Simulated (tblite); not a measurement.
Run report: C$_{6}$H$_{11}$NSi$_{2}$, geometry relaxation

C$_{6}$H$_{11}$NSi$_{2}$, computed with GFN2-xTB geometry optimisation, gas phase (tblite 0.8.0).

It belongs to a series of runs on one base structure; here: Si replaced by C.

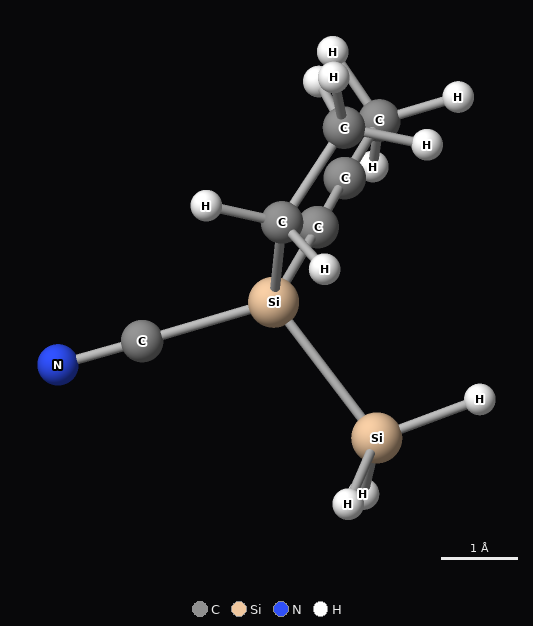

*The structure as given in the input (ball-and-stick view, seen at an oblique angle).*

Bond lengths as drawn: C–C 1.20 to 1.51 Å, C–H 1.10 to 1.13 Å, C–N 1.16 Å, C–Si 1.82 to 1.85 Å, H–Si 1.45 to 1.48 Å and Si–Si 2.26 Å.

## The input
```
{"job": {"kind": "relax", "xc": "GFN2-xTB", "basis": "xTB"}, "charge": 0, "multiplicity": 1}
C      3.225200     1.176000     1.111800
C      1.987900     0.710800     0.449300
C      0.996800     0.302700    -0.096600
Si    -0.496300    -0.299400    -0.963900
Si    -0.396000    -2.554700    -0.939600
C     -0.594100     0.331900    -2.670200
N     -0.647400     0.749400    -3.755000
C     -1.971500     0.323000    -0.046500
C     -1.665300     0.863300     1.326700
H      4.124900     0.835600     0.557600
H      3.211000     2.277000     1.154100
H      3.201300     0.790000     2.147400
H     -1.531200    -3.148900    -1.618200
H     -0.232100    -2.955100     0.450200
H      0.829400    -2.912300    -1.688600
H     -2.569300     1.043600    -0.648300
H     -2.627500    -0.584900     0.129000
H     -1.408100     0.042900     2.050900
H     -0.855400     1.639900     1.311500
H     -2.587400     1.379900     1.735100
```

The first line tells a small driver script what to run in tblite; the rest is the geometry in Å.

Hardware: 1 CPU thread, shared host.

Launched with:
```bash
OMP_NUM_THREADS=1 python <driver script> task.json out
```

## The program's output
```
step      E/eV     max force
  0    -671.70495    3.139
  1    -671.69321    8.421
  2    -671.94302    1.197
  3    -671.96705    2.398
  4    -671.99848    0.804
  5    -672.02500    0.531
  6    -672.05369    0.293
  7    -672.07768    0.380
  8    -672.09350    0.289
  9    -672.10535    0.213
 10    -672.11521    0.237
 11    -672.12237    0.195
 12    -672.12698    0.133
 13    -672.12982    0.126
 14    -672.13237    0.131
 15    -672.13552    0.149
 16    -672.13913    0.176
 17    -672.14246    0.149
 18    -672.14496    0.142
 19    -672.14687    0.110
 20    -672.14861    0.079
 21    -672.15041    0.082
 22    -672.15211    0.085
 23    -672.15349    0.081
 24    -672.15449    0.072
 25    -672.15526    0.061
 26    -672.15598    0.061
 27    -672.15677    0.089
 28    -672.15761    0.109
 29    -672.15834    0.094
 30    -672.15891    0.062
 31    -672.15941    0.053
 32    -672.15996    0.078
 33    -672.16059    0.099
 34    -672.16127    0.097
 35    -672.16199    0.086
 36    -672.16279    0.082
 37    -672.16356    0.080
 38    -672.16409    0.061
 39    -672.16441    0.047
 40    -672.16471    0.050
 41    -672.16505    0.060
 42    -672.16539    0.050
 43    -672.16565    0.036
 44    -672.16586    0.032
 45    -672.16609    0.054
 46    -672.16634    0.059
 47    -672.16655    0.037
 48    -672.16670    0.024
 49    -672.16686    0.035
 50    -672.16712    0.063
 51    -672.16749    0.079
 52    -672.16791    0.064
 53    -672.16830    0.050
 54    -672.16871    0.048
 55    -672.16926    0.081
 56    -672.16997    0.092
 57    -672.17060    0.058
 58    -672.17111    0.054
 59    -672.17170    0.081
 60    -672.17265    0.145
 61    -672.17408    0.181
 62    -672.17563    0.145
 63    -672.17678    0.074
 64    -672.17758    0.067
 65    -672.17837    0.104
 66    -672.17941    0.135
 67    -672.17995    0.134
 68    -672.18090    0.150
 69    -672.18144    0.051
 70    -672.18219    0.070
 71    -672.18268    0.150
 72    -672.18338    0.146
 73    -672.18383    0.083
 74    -672.18417    0.042
 75    -672.18454    0.062
 76    -672.18500    0.108
 77    -672.18548    0.111
 78    -672.18607    0.177
 79    -672.18666    0.108
 80    -672.18755    0.064
 81    -672.18797    0.067
 82    -672.18855    0.086
 83    -672.18929    0.102
 84    -672.18999    0.064
 85    -672.19060    0.058
 86    -672.19125    0.073
 87    -672.19209    0.111
 88    -672.19303    0.130
 89    -672.19407    0.089
 90    -672.19501    0.086
 91    -672.19586    0.122
 92    -672.19691    0.110
 93    -672.19821    0.148
 94    -672.19979    0.137
 95    -672.20149    0.085
 96    -672.20238    0.123
 97    -672.20359    0.090
 98    -672.20477    0.074
 99    -672.20564    0.058
100    -672.20636    0.072
101    -672.20687    0.071
102    -672.20735    0.055
103    -672.20781    0.052
104    -672.20817    0.048
105    -672.20853    0.045
106    -672.20906    0.049
107    -672.20975    0.083
108    -672.21084    0.111
109    -672.21179    0.111
110    -672.21247    0.066
111    -672.21311    0.120
112    -672.21370    0.100
113    -672.21444    0.044
114    -672.21496    0.046
115    -672.21516    0.042
116    -672.21527    0.027
117    -672.21536    0.022
118    -672.21555    0.045
119    -672.21572    0.048
120    -672.21591    0.031
121    -672.21604    0.026
122    -672.21615    0.026
123    -672.21623    0.030
124    -672.21635    0.033
125    -672.21653    0.036
126    -672.21681    0.034
127    -672.21715    0.056
128    -672.21748    0.044
129    -672.21778    0.043
130    -672.21806    0.031
131    -672.21834    0.034
132    -672.21856    0.032
133    -672.21873    0.033
134    -672.21891    0.031
135    -672.21910    0.027
136    -672.21924    0.023
137    -672.21934    0.019
138    -672.21940    0.016
139    -672.21945    0.013
140    -672.21949    0.013
141    -672.21951    0.011
142    -672.21953    0.009
```

## Trajectory as extended XYZ (Å, eV, eV/Å), 5 of the 143 frames kept, from step=0 to step=142
```
20
Properties=species:S:1:pos:R:3:forces:R:3 step=0 energy=-671.70495
C     3.2252    1.1760    1.1118   -0.7680  -0.1860  -0.1570
C     1.9879    0.7108    0.4493    1.3740   0.4230   0.4350
C     0.9968    0.3027   -0.0966    0.2270   0.3160  -0.1650
Si   -0.4963   -0.2994   -0.9639    0.7890  -0.4470   0.3110
Si   -0.3960   -2.5547   -0.9396    0.6650  -0.5090  -0.4010
C    -0.5941    0.3319   -2.6702    0.0230   1.3610  -2.8280
N    -0.6474    0.7494   -3.7550    0.0550  -0.7750   1.7820
C    -1.9715    0.3230   -0.0465   -2.0120  -0.4370   0.3650
C    -1.6653    0.8633    1.3267   -0.4010   1.0050   1.3170
H     4.1249    0.8356    0.5576   -0.6380   0.1350   0.4350
H     3.2110    2.2770    1.1541    0.0740  -0.4010  -0.0650
H     3.2013    0.7900    2.1474    0.2860   0.1210  -0.4990
H    -1.5312   -3.1489   -1.6182   -0.1970  -0.2540   0.0460
H    -0.2321   -2.9551    0.4502   -0.1010  -0.2690   0.0860
H     0.8294   -2.9123   -1.6886   -0.2360  -0.1410   0.1790
H    -2.5693    1.0436   -0.6483    0.3360  -0.3620   0.4900
H    -2.6275   -0.5849    0.1290    0.2400   0.9670  -0.3310
H    -1.4081    0.0429    2.0509   -0.0270   0.8610  -0.7770
H    -0.8554    1.6399    1.3115   -0.6350  -0.8520   0.0540
H    -2.5874    1.3799    1.7351    0.9460  -0.5560  -0.2770
20
Properties=species:S:1:pos:R:3:forces:R:3 step=36 energy=-672.16279
C     3.2164    1.2210    1.0941   -0.0100  -0.0010   0.0000
C     2.0268    0.7731    0.4113   -0.0060  -0.0340  -0.0160
C     1.0405    0.3900   -0.1676   -0.0010   0.0170   0.0200
Si   -0.4798   -0.3567   -0.9036   -0.0130  -0.0590   0.0560
Si   -0.3471   -2.6729   -0.9677   -0.0200  -0.0520   0.0150
C    -0.5369    0.3722   -2.6298    0.0100   0.0090  -0.0250
N    -0.5958    0.7882   -3.6959    0.0050   0.0100  -0.0500
C    -2.0255    0.3676   -0.0243   -0.0110   0.0020  -0.0200
C    -1.7263    0.8867    1.3767   -0.0070   0.0190  -0.0030
H     4.0994    0.8648    0.5634    0.0100   0.0390   0.0170
H     3.2356    2.3095    1.1408    0.0290  -0.0090  -0.0010
H     3.2235    0.8188    2.1077    0.0290   0.0270   0.0040
H    -1.5299   -3.2716   -1.5978    0.0430   0.0140   0.0030
H    -0.2562   -3.2288    0.3889   -0.0020   0.0260  -0.0390
H     0.8436   -3.1043   -1.7035   -0.0450   0.0000   0.0090
H    -2.4380    1.1850   -0.6197   -0.0230  -0.0090   0.0130
H    -2.8047   -0.3969    0.0393    0.0130   0.0260  -0.0170
H    -1.3264    0.0984    2.0121   -0.0210  -0.0040  -0.0130
H    -0.9932    1.6885    1.3333    0.0210  -0.0030   0.0160
H    -2.6310    1.2782    1.8392   -0.0010  -0.0190   0.0310
20
Properties=species:S:1:pos:R:3:forces:R:3 step=71 energy=-672.18268
C     3.2597    1.3799    1.0107    0.0180   0.0020   0.0030
C     2.0597    0.8269    0.4284    0.0300   0.0030   0.0040
C     1.0655    0.3700   -0.0791    0.0200  -0.0020   0.0070
Si   -0.4437   -0.3743   -0.8425   -0.0060   0.0030  -0.0650
Si   -0.4863   -2.6934   -0.9555    0.0160  -0.0070  -0.0090
C    -0.3385    0.2906   -2.6004   -0.0110   0.0370  -0.0800
N    -0.2580    0.6383   -3.6909   -0.0240  -0.0380   0.1430
C    -1.9854    0.4322   -0.0339    0.0040   0.0180   0.0220
C    -1.7913    0.7198    1.4516    0.0190  -0.0090   0.0100
H     4.1272    1.0425    0.4434    0.0100   0.0160   0.0040
H     3.2200    2.4691    0.9831    0.0010  -0.0180   0.0060
H     3.3667    1.0533    2.0457   -0.0290   0.0060  -0.0170
H    -1.7089   -3.1661   -1.6132   -0.0050  -0.0020   0.0210
H    -0.4395   -3.2921    0.3815   -0.0070  -0.0030   0.0090
H     0.6512   -3.2094   -1.7181    0.0000   0.0110   0.0180
H    -2.2315    1.3668   -0.5410   -0.0160   0.0000  -0.0090
H    -2.8479   -0.2275   -0.1568   -0.0010   0.0180  -0.0200
H    -1.5289   -0.1852    1.9983   -0.0140   0.0020  -0.0310
H    -0.9917    1.4443    1.5980   -0.0170  -0.0370  -0.0090
H    -2.7037    1.1252    1.8876    0.0130   0.0010  -0.0080
20
Properties=species:S:1:pos:R:3:forces:R:3 step=106 energy=-672.20906
C     3.2971    1.4919    0.9523   -0.0040  -0.0220  -0.0050
C     2.1327    0.8751    0.3609   -0.0140   0.0160   0.0090
C     1.1555    0.3672   -0.1316   -0.0050   0.0100  -0.0310
Si   -0.3752   -0.3627   -0.8732    0.0200   0.0160   0.0210
Si   -0.5541   -2.6770   -0.8231    0.0190  -0.0270   0.0200
C    -0.3220    0.3012   -2.6310   -0.0120   0.0010  -0.0190
N    -0.3127    0.6928   -3.7085    0.0140  -0.0330   0.0270
C    -1.8709    0.5397   -0.0874   -0.0420  -0.0050  -0.0250
C    -1.8621    0.4556    1.4335   -0.0260   0.0330  -0.0130
H     4.1926    1.1864    0.4122    0.0140  -0.0030  -0.0030
H     3.2077    2.5774    0.9022   -0.0040  -0.0190   0.0080
H     3.3902    1.1884    1.9952    0.0050   0.0120  -0.0020
H    -1.8190   -3.1166   -1.4205    0.0050  -0.0050  -0.0230
H    -0.5475   -3.1802    0.5564    0.0220   0.0310  -0.0220
H     0.5470   -3.3237   -1.5406   -0.0280   0.0180   0.0130
H    -1.8829    1.5876   -0.3944    0.0220   0.0010   0.0390
H    -2.7997    0.1008   -0.4599   -0.0090   0.0130  -0.0150
H    -1.9320   -0.5790    1.7631    0.0100  -0.0240   0.0130
H    -0.9467    0.8821    1.8364    0.0350  -0.0010  -0.0030
H    -2.7029    1.0039    1.8549   -0.0230  -0.0110   0.0110
20
Properties=species:S:1:pos:R:3:forces:R:3 step=142 energy=-672.21953
C     3.3247    1.4750    0.9350    0.0030   0.0000   0.0000
C     2.1431    0.9061    0.3308    0.0040  -0.0020  -0.0040
C     1.1571    0.4369   -0.1822    0.0020   0.0040   0.0010
Si   -0.3887   -0.2993   -0.8819    0.0020  -0.0020  -0.0010
Si   -0.5197   -2.6149   -0.7647    0.0000   0.0030  -0.0010
C    -0.3648    0.2604   -2.6741    0.0020   0.0020   0.0010
N    -0.3560    0.5471   -3.7838    0.0020   0.0040   0.0040
C    -1.8605    0.6258   -0.0796    0.0050   0.0000   0.0010
C    -1.9393    0.3540    1.4177   -0.0040   0.0010   0.0020
H     4.2134    1.1508    0.3942    0.0000  -0.0040  -0.0050
H     3.2703    2.5631    0.9053    0.0000   0.0010   0.0000
H     3.4033    1.1518    1.9731    0.0040   0.0020   0.0020
H    -1.7755   -3.1094   -1.3369   -0.0030  -0.0050   0.0020
H    -0.4671   -3.0693    0.6286    0.0020   0.0030   0.0030
H     0.5871   -3.2489   -1.4810    0.0000   0.0010  -0.0010
H    -1.7636    1.7011   -0.2423    0.0010  -0.0010  -0.0040
H    -2.7973    0.3239   -0.5530   -0.0060  -0.0040   0.0050
H    -2.0803   -0.7082    1.6127   -0.0030   0.0000   0.0000
H    -1.0213    0.6705    1.9096   -0.0060  -0.0020  -0.0020
H    -2.7699    0.8942    1.8694   -0.0050  -0.0010  -0.0030
```

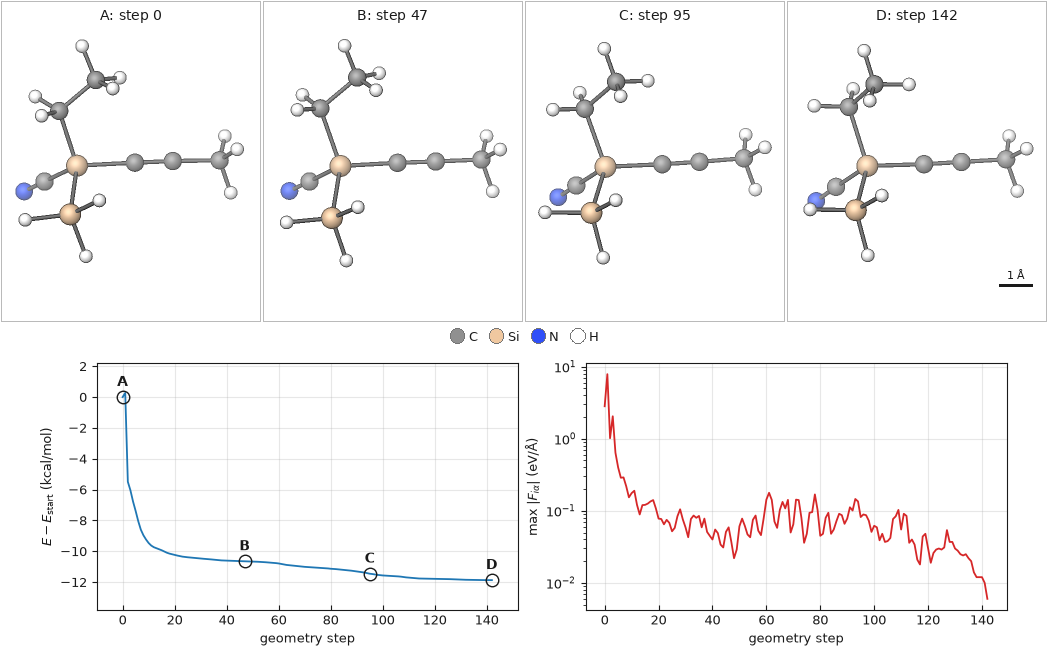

*Frames of the relaxation (ball-and-stick view, seen at a tilt) above the curves, on which the letters mark them (steps are counted from 0).*

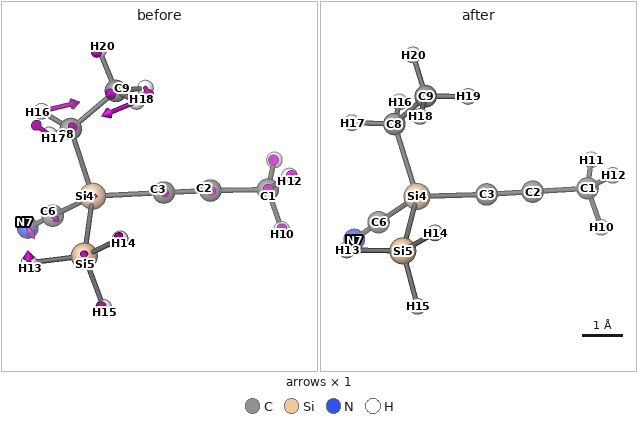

*Before (left) and after (right) the relaxation, at one scale (ball-and-stick view, seen at a tilt). The pink arrows give the displacements, at true length.*

The energy falls by 11.9 kcal/mol in 142 geometry steps. The largest force component goes from 2.8 to 0.006 eV/Å. The largest moves after the best rigid fit, 1.15 Å, are those of H17 and H19. Largest moves by element: H 1.15 Å, C 0.58 Å, N 0.35 Å, Si 0.23 Å. Distances before and after: Si4–C8 1.845 → 1.915 Å, Si4–Si5 2.258 → 2.322 Å, Si4–C6 1.822 → 1.878 Å, C8–H17 1.134 → 1.092 Å. Among the angles that change: C3–Si4–C6 112.0° → 103.4°, C3–Si4–Si5 106.7° → 115.1°, H13–Si5–H14 115.0° → 107.3°. (Atoms are counted from 1 in the order of the input.)

## Summary

```json
{"quantity": "outcome", "value": "converged"}
{"quantity": "total energy", "value": "−672.2195 eV"}
{"quantity": "wall time", "value": "2.4 s"}
{"quantity": "peak memory", "value": "0.18 GiB"}
```

Hardware: one thread of Arm Neoverse N1. The machine was shared with other jobs.
